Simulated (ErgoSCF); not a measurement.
# CH3S− (SMILES C[S-]) at 6 levels

We compute a comparison of 6 runs (HF/STO-3G, HF/def2-SVP, HF/6-311+G**, PBE/6-31G**, PBE0/def2-SVP, PBE0/6-311G**) of CH3S−. 

The calculation is run with ErgoSCF 3.8.

### Step 1. The system as given

CH3S−: 5 atoms, total charge -1, spin state singlet. As SMILES, `C[S-]`. Geometry: relaxed at GFN2-xTB.

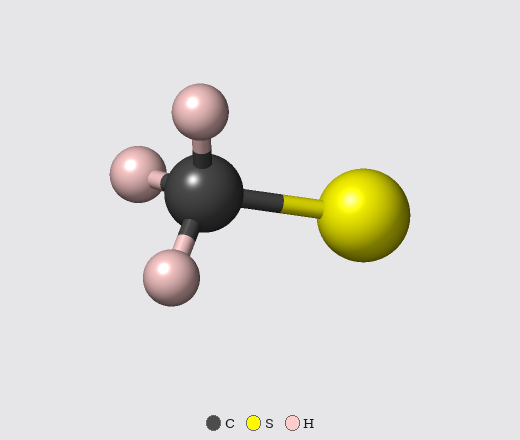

The structure, seen from a chosen angle (carbon dark grey, sulfur yellow, hydrogen pink).

### Step 2. The energy at HF/STO-3G (run 1)

The input, input.ego:

```
set_nthreads(1)
tmpdir = "."
basis = "STO-3G"
scf.max_number_of_iterations = 120
scf.output_mulliken_pop = 1
scf.use_diagonalization = 1
charge = -1
molecule_inline
C  -0.21289655 0.04881163 0.11506542
S  2.72591104 -0.62782371 -1.47948548
H  -0.49924674 -1.26082527 1.69544338
H  -1.80844900 -0.14261763 -1.19232270
H  -0.20529985 1.98247388 0.86128048
EOF
run "HF"
```

The basis set STO-3G is read from a file made from the Basis Set Exchange's data (not shown).

The run is started by

```
$ ergo input.ego
```

Output:

```text
[...]
INSC SCF_general constructor, number of basis functions: 17
[...]
INSC Energy   1 =       -386.56958044432
[...]
INDE E_LUMO =          0.87613305457
[...]
INSC Energy  10 =       -432.10227213508  ( diff     -0.000000000006082 )
[...]
RESC CONVERGED after  10 iterations.
RESC FINAL ENERGY:       -432.10227213508
[...]
INSC SCF: dipole_moment_x [atomic units] =      -2.14162289
INSC SCF: dipole_moment_y [atomic units] =       0.49312382
INSC SCF: dipole_moment_z [atomic units] =       1.16213266
[...]
```

Wall time 0.83 s (1 thread of Arm Neoverse V1, shared host); peak memory 0.26 GiB.

### Step 3. A single-point energy at HF/def2-SVP (run 2)

The input, run.inp:

```
# CH3S
set_nthreads("env")
molecule_inline
C   -0.21289655   0.04881163   0.11506542
S    2.72591104  -0.62782371  -1.47948548
H   -0.49924674  -1.26082527   1.69544338
H   -1.80844900  -0.14261763  -1.19232270
H   -0.20529985   1.98247388   0.86128048
EOF
scf.max_number_of_iterations = 120
tmpdir = "."
scf.output_mulliken_pop = 1
basis = "def2-SVP"
scf.use_diagonalization = 1
charge = -1
run "HF"
```

The basis set def2-SVP is read from a file made from the Basis Set Exchange's data (not shown).

The run is started by

```
$ ergo run.inp
```

Output:

```text
[...]
INSC SCF_general constructor, number of basis functions: 47
[...]
INSC Energy   1 =       -186.94451069385
[...]
INDE E_LUMO =          0.36692829729
[...]
INSC Energy  22 =       -436.96160215616  ( diff     -0.000000000004832 )
[...]
RESC CONVERGED after  22 iterations.
RESC FINAL ENERGY:       -436.96160215616
[...]
INSC SCF: dipole_moment_x [atomic units] =      -2.51599461
INSC SCF: dipole_moment_y [atomic units] =       0.57932817
INSC SCF: dipole_moment_z [atomic units] =       1.36529378
[...]
```

Run time: 6.9 s. Hardware: 1 thread of Arm Neoverse V1, shared host; peak memory 0.26 GiB.

Runs 3 to 4 aren't shown in full; the table further down has their settings and results.

### Step 4. The energy at PBE0/def2-SVP (run 5)

The input, job.ego:

```
set_nthreads(1)
molecule_inline Angstrom
C     -0.112660     0.025830     0.060890
S      1.442490    -0.332230    -0.782910
H     -0.264190    -0.667200     0.897190
H     -0.956990    -0.075470    -0.630950
H     -0.108640     1.049080     0.455770
EOF
XC.sparse_mode = 0
scf.use_diagonalization = 1
XC.radint = 1e-11
tmpdir = "."
XC.angint = 41
basis = "def2-SVP"
scf.output_mulliken_pop = 1
scf.max_number_of_iterations = 120
charge = -1
run "PBE0"
```

The basis set def2-SVP is read from a file made from the Basis Set Exchange's data (not shown).

The run is started by

```
$ ergo job.ego
```

Output:

```text
[...]
INDF Weighted mixed functional:
[...]
INSC Energy   1 =       -192.47301581707
[...]
INDE E_LUMO =          0.26361283572
[...]
INSC Energy  25 =       -437.74695746477  ( diff     -0.000000000006196 )
[...]
RESC CONVERGED after  25 iterations.
RESC FINAL ENERGY:       -437.74695746477
[...]
INSC SCF: dipole_moment_x [atomic units] =      -2.45659610
INSC SCF: dipole_moment_y [atomic units] =       0.56567234
INSC SCF: dipole_moment_z [atomic units] =       1.33310770
[...]
```

It took 11 s on 1 thread of Arm Neoverse V1, shared host; peak memory 0.26 GiB.

### Step 5. The energy at PBE0/6-311G(d,p) (run 6)

The input, ergo.in:

```
set_nthreads(1)
molecule_inline
C   -0.21289655   0.04881163   0.11506542
S    2.72591104  -0.62782371  -1.47948548
H   -0.49924674  -1.26082527   1.69544338
H   -1.80844900  -0.14261763  -1.19232270
H   -0.20529985   1.98247388   0.86128048
EOF
XC.sparse_mode = 0
scf.use_diagonalization = 1
XC.angint = 41
tmpdir = "."
scf.output_mulliken_pop = 1
basis = "6-311G**"
XC.radint = 1e-11
scf.max_number_of_iterations = 120
charge = -1
run "PBE0"
```

The basis set 6-311G** is read from a file made from the Basis Set Exchange's data (not shown).

The run is started by

```
$ ergo ergo.in
```

Output:

```text
[...]
INDF Weighted mixed functional:
[...]
INSC Energy   1 =       -219.10211732904
[...]
INDE E_LUMO =          0.22830160923
[...]
INSC Energy  17 =       -437.94859487202  ( diff     -0.000000000000057 )
[...]
RESC CONVERGED after  17 iterations.
RESC FINAL ENERGY:       -437.94859487202
[...]
INSC SCF: dipole_moment_x [atomic units] =      -2.77846208
INSC SCF: dipole_moment_y [atomic units] =       0.63982725
INSC SCF: dipole_moment_z [atomic units] =       1.50785236
[...]
```

Run time: 13 s. Hardware: 1 thread of Arm Neoverse V1, shared host; peak memory 0.26 GiB.

### Step 6. All runs side by side

```
run                              level  integration grid  radint  energy (Eh)  wall time
  1                          HF/STO-3G                 –       –  -432.102272     0.83 s
  2                        HF/def2-SVP                 –       –  -436.961602      6.9 s
  3                       HF/6-311+G**                 –       –  -437.160670       13 s
  4  PBE/6-31G** (spherical functions)             Turbo   1e-11  -437.853567      5.7 s
  5                      PBE0/def2-SVP             Turbo   1e-11  -437.746957       11 s
  6                      PBE0/6-311G**             Turbo   1e-11  -437.948595       13 s
```

### Step 7. Summary of results

| quantity | value |
| --- | --- |
| run 6: total energy | -437.94859 Eh |

**Reading.** Totals of different functionals can't be ranked against each other. In run 1 the basis is minimal, so the values are rough. All runs together took 50 s, the longest 13 s.
